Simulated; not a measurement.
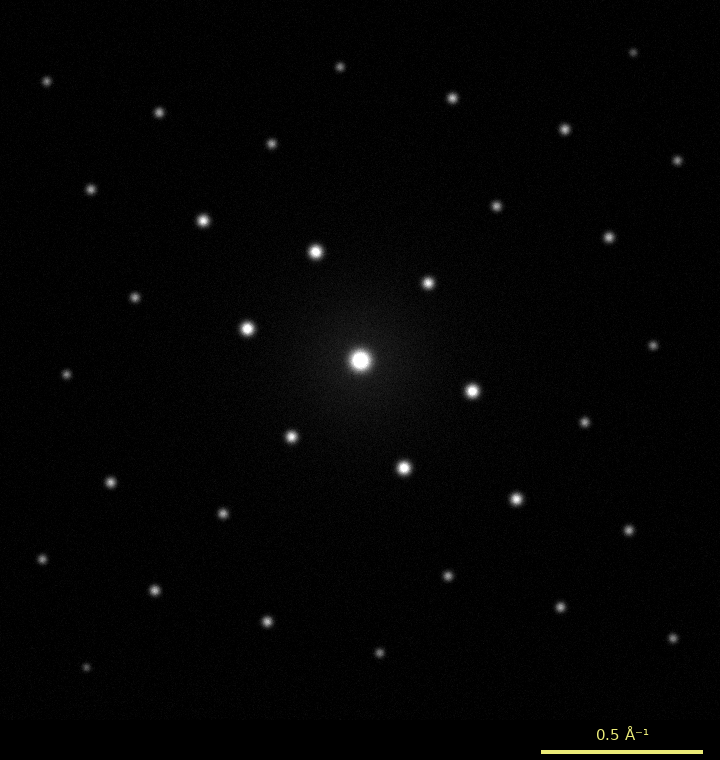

Kinematic zone-axis pattern, calculated for 200 keV electrons with B = 1 Å².

**Read the repeat vectors of the pattern off the scale bar.**

The spots form a centred rectangular net whose two shortest vectors correspond to d = 3.11 Å and 2.74 Å, 63.9° apart.

**What is the point symmetry of the pattern, intensities included?**

2mm. A zero-layer kinematic pattern is always centrosymmetric (Friedel's law).

**What was simulated?**

This cannot be fixed from one zone alone; the pattern is [101] of Er, space group P6_3/mmc (No. 194), a = 3.59 Å, c = 5.81 Å (hexagonal axes). The net vectors are 0 1 0 and 1 0 -1. Structure: the end point of a relaxation at fixed volume with DFT r2SCAN, scalar-relativistic, plane waves, PAW.

A run of the r2SCAN fixed-volume relaxation behind this (2 atoms in its input) took 1.8 min of wall time on 2 threads (processor not recorded). The program was a development build.
